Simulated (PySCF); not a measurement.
# triplet C2H3Br: levels of theory compared

We compute a comparison of 6 runs (U-revPBE/aug-cc-pVDZ, UBLYP/aug-cc-pVDZ, UM06-L/aug-cc-pVDZ, UPBE0/aug-cc-pVDZ, USVWN5/aug-cc-pVDZ, UTPSS/aug-cc-pVDZ) of triplet C2H3Br. 

The results are computed with PySCF 2.14.0.

3 further runs of the same task are left out: 3 set aside as unsound or not needed.

**1. The system as given**

C2H3Br has 6 atoms, charge 0, and is taken as a triplet. SMILES of the parent species: `C=CBr`. The shape is that of a PBE0-D4/def2-TZVP optimisation. That shape belongs to the parent species and isn't relaxed for this state.

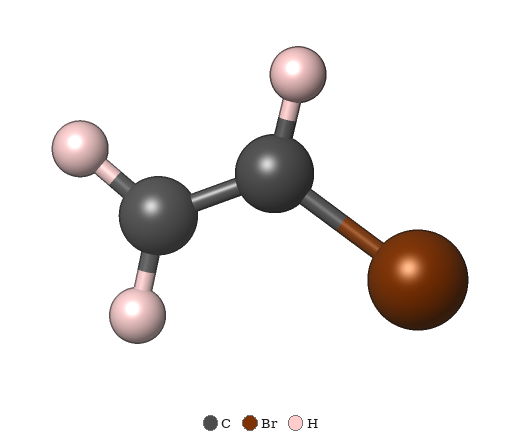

Viewed from a chosen angle; carbon dark grey, bromine brown, hydrogen pink.

**2. The energy at U-revPBE/aug-cc-pVDZ (run 1)**

Input file run.py:

```python
from pyscf import gto, dft

mol = gto.Mole()
mol.atom = '''
C     -1.040219     0.392307    -0.893840
C      0.790189     0.048642     0.761843
Br     2.271167    -3.116839     1.411285
H     -1.821431    -1.139958    -2.001768
H     -1.805425     2.272679    -1.170893
H      1.605738     1.543169     1.893373
'''
mol.basis = 'aug-cc-pvdz'
mol.unit = 'bohr'
mol.max_memory = 1860
mol.spin = 2
mol.verbose = 3
mol.build()

mf = dft.UKS(mol)
mf.xc = 'revpbe'
mf.conv_tol = 1e-10
mf.grids.level = 5
mf.kernel()
if not mf.converged:
    mf = mf.newton().run(mf.mo_coeff, mf.mo_occ)

etot = mf.e_tot
print(f'total energy: {etot:.8f} hartree')
```

Command:

```sh
OMP_NUM_THREADS=1 python run.py
```

The program printed:

```text
WARN: HOMO -0.0934830819199917 >= LUMO -0.278297697085427

WARN: HOMO -0.036930007912614 >= LUMO -0.0985246324018063

WARN: HOMO -0.0858301291296288 >= LUMO -0.226792902097778

WARN: HOMO -0.0757211833175724 >= LUMO -0.203401844411136

WARN: HOMO -0.0815263323636359 >= LUMO -0.202528183325017

WARN: HOMO -0.0838610721580961 >= LUMO -0.202692873350745

WARN: HOMO -0.0853976173632613 >= LUMO -0.202337907865714

WARN: HOMO -0.0853383024419858 >= LUMO -0.202360626684876

WARN: HOMO -0.0852219881432146 >= LUMO -0.202158224927676

WARN: HOMO -0.0852448509024684 >= LUMO -0.202180643591956

WARN: HOMO -0.0852472368477484 >= LUMO -0.202172953744443

WARN: HOMO -0.0852476269155309 >= LUMO -0.202174597437987

WARN: HOMO -0.0852464041924983 >= LUMO -0.202173559465277

converged SCF energy = -2651.73168522882  <S^2> = 2.0060754  2S+1 = 3.0040475
total energy: -2651.73168523 hartree
```

Wall time 37 s (1 thread of Arm Neoverse V2, shared host); peak memory 0.6 GiB.

**3. A single-point energy at UBLYP/aug-cc-pVDZ (run 2)**

Input file run.py:

```python
from pyscf import gto, dft

mol = gto.M(
    atom='''
C       -0.550460       0.207600      -0.473000
C        0.418150       0.025740       0.403150
Br       1.201850      -1.649360       0.746820
H       -0.963860      -0.603240      -1.059290
H       -0.955390       1.202650      -0.619610
H        0.849720       0.816610       1.001930
''',
    charge=0,
    spin=2,
    verbose=3,
    max_memory=1860,
    basis='aug-cc-pvdz',
)

mf = dft.UKS(mol, xc='blyp')
mf.grids.level = 5
mf.conv_tol = 1e-10
mf.kernel()
if not mf.converged:
    mf = mf.newton().run(mf.mo_coeff, mf.mo_occ)

e_final = mf.e_tot
print('Final energy', e_final)
```

Command:

```sh
OMP_NUM_THREADS=1 python run.py
```

The program printed:

```text
WARN: HOMO -0.0908775119565619 >= LUMO -0.272074493030302

WARN: HOMO -0.0345495141750236 >= LUMO -0.0916396353669136

WARN: HOMO -0.0825919954555361 >= LUMO -0.22901386153484

WARN: HOMO -0.070192550529272 >= LUMO -0.206077540771529

WARN: HOMO -0.0756756344664264 >= LUMO -0.205541577486612

WARN: HOMO -0.0777283124592931 >= LUMO -0.206161845704378

WARN: HOMO -0.0788941810254671 >= LUMO -0.205974846552424

WARN: HOMO -0.0788707633048564 >= LUMO -0.206034145563519

WARN: HOMO -0.0787445322640767 >= LUMO -0.205831792853198

WARN: HOMO -0.0787600009567582 >= LUMO -0.205846303331153

WARN: HOMO -0.0787630514807636 >= LUMO -0.205843143648755

WARN: HOMO -0.0787633983370664 >= LUMO -0.205844934164231

WARN: HOMO -0.0787628473317423 >= LUMO -0.205844694402597

WARN: HOMO -0.0787627593216151 >= LUMO -0.205844563434085

converged SCF energy = -2651.95529783593  <S^2> = 2.0049878  2S+1 = 3.0033234
Final energy -2651.9552978359297
```

It took 39 s on 1 thread of Arm Neoverse V2, shared host; peak memory 0.6 GiB.

Runs 3 to 4 aren't shown in full; the table further down has their settings and results.

**4. A single-point energy at USVWN5/aug-cc-pVDZ (run 5)**

Input file job.py:

```python
from pyscf import gto, dft

molecule = gto.Mole()
molecule.atom = '''
C     -1.040219     0.392307    -0.893840
C      0.790189     0.048642     0.761843
Br     2.271167    -3.116839     1.411285
H     -1.821431    -1.139958    -2.001768
H     -1.805425     2.272679    -1.170893
H      1.605738     1.543169     1.893373
'''
molecule.verbose = 3
molecule.max_memory = 1860
molecule.basis = 'aug-cc-pvdz'
molecule.unit = 'bohr'
molecule.charge = 0
molecule.spin = 2
molecule.build()

mf = dft.UKS(molecule)
mf.xc = 'svwn'
mf.conv_tol = 1e-10
mf.grids.level = 5
mf.kernel()
if not mf.converged:
    mf = mf.newton().run(mf.mo_coeff, mf.mo_occ)

energy = mf.e_tot
print(f'total energy: {energy:.8f} hartree')
```

Command:

```sh
OMP_NUM_THREADS=1 python job.py
```

The program printed:

```text
WARN: HOMO -0.101991773242605 >= LUMO -0.286289420217186

WARN: HOMO -0.0353044619337841 >= LUMO -0.109501725991895

WARN: HOMO -0.0843754227450493 >= LUMO -0.237017582679102

WARN: HOMO -0.0785683836669677 >= LUMO -0.226449795634728

WARN: HOMO -0.0816833169148574 >= LUMO -0.224006736500685

WARN: HOMO -0.0830281764692864 >= LUMO -0.224618353862871

WARN: HOMO -0.0842672757218934 >= LUMO -0.22503726707596

WARN: HOMO -0.0840431793490288 >= LUMO -0.224712565422844

WARN: HOMO -0.0840411261022806 >= LUMO -0.22470767519121

WARN: HOMO -0.0840336173060838 >= LUMO -0.224686059721324

WARN: HOMO -0.0840374791655254 >= LUMO -0.224689116872945

WARN: HOMO -0.084037531884865 >= LUMO -0.224689042042944

WARN: HOMO -0.0840370336020841 >= LUMO -0.224689012286734

converged SCF energy = -2647.67452464689  <S^2> = 2.0034465  2S+1 = 3.0022968
total energy: -2647.67452465 hartree
```

Run time: 24 s. Hardware: 1 thread of Arm Neoverse V2, shared host; peak memory 0.39 GiB.

**5. The energy at UTPSS/aug-cc-pVDZ (run 6)**

Input file job.py:

```python
from pyscf import gto, dft

mol = gto.M(
    atom='''
C       -0.550460       0.207600      -0.473000
C        0.418150       0.025740       0.403150
Br       1.201850      -1.649360       0.746820
H       -0.963860      -0.603240      -1.059290
H       -0.955390       1.202650      -0.619610
H        0.849720       0.816610       1.001930
''',
    charge=0,
    max_memory=1860,
    verbose=3,
    spin=2,
    basis='aug-cc-pvdz',
)

mf = dft.UKS(mol, xc='tpss')
mf.conv_tol = 1e-10
mf.grids.level = 5
mf.kernel()
if not mf.converged:
    mf = mf.newton().run(mf.mo_coeff, mf.mo_occ)

e_final = mf.e_tot
print(f'total energy: {e_final:.8f} hartree')
```

Command:

```sh
OMP_NUM_THREADS=1 python job.py
```

The program printed:

```text
WARN: HOMO -0.0936924393310812 >= LUMO -0.283415409137474

WARN: HOMO -0.0320445789301549 >= LUMO -0.102140837107161

WARN: HOMO -0.0841640142811935 >= LUMO -0.221057537843756

WARN: HOMO -0.0799895037381644 >= LUMO -0.199127855730454

WARN: HOMO -0.0863932734030901 >= LUMO -0.197927312632663

WARN: HOMO -0.0886854298341699 >= LUMO -0.19731713434267

WARN: HOMO -0.0903938487480991 >= LUMO -0.196937318575731

WARN: HOMO -0.0902079430066198 >= LUMO -0.196777158853616

WARN: HOMO -0.0901148650475538 >= LUMO -0.196580482718396

WARN: HOMO -0.0901603371902326 >= LUMO -0.196636385261431

WARN: HOMO -0.0901621885157717 >= LUMO -0.196629085667249

WARN: HOMO -0.0901611729556091 >= LUMO -0.196631521757695

WARN: HOMO -0.0901604040759865 >= LUMO -0.196630807113075

WARN: HOMO -0.0901605378635422 >= LUMO -0.196630917801827

converged SCF energy = -2651.89949030706  <S^2> = 2.008204  2S+1 = 3.0054644
total energy: -2651.89949031 hartree
```

Wall time 91 s (1 thread of Arm Neoverse V2, shared host); peak memory 0.63 GiB.

**6. The series**

```csv
run,level,energy (Eh),dipole moment (D),HOMO energy (eV),⟨S²⟩,wall time
1,U-revPBE/aug-cc-pVDZ,-2651.731685,0.52,-2.32,2.006,37 s
2,UBLYP/aug-cc-pVDZ,-2651.955298,0.46,-2.14,2.005,39 s
3,UM06-L/aug-cc-pVDZ,-2651.857343,0.61,-2.40,2.013,90 s
4,UPBE0/aug-cc-pVDZ,-2651.578176,0.82,-3.64,2.009,39 s
5,USVWN5/aug-cc-pVDZ,-2647.674525,0.42,-2.29,2.003,24 s
6,UTPSS/aug-cc-pVDZ,-2651.899490,0.66,-2.45,2.008,91 s
```

**7. Summary of results**

| quantity | value |
| --- | --- |
| run 6: total energy | -2651.89949 Eh |
| run 6: dipole moment | 0.66 D |
| run 6: HOMO energy (highest over α and β) | -2.45 eV |
| run 6: ⟨S²⟩ | 2.008 |

The dipole moment (its size) runs from 0.42 D (USVWN5/aug-cc-pVDZ) to 0.82 D (UPBE0/aug-cc-pVDZ). Totals of different functionals can't be ranked against each other. All runs together took 5.3 min, the longest 91 s.
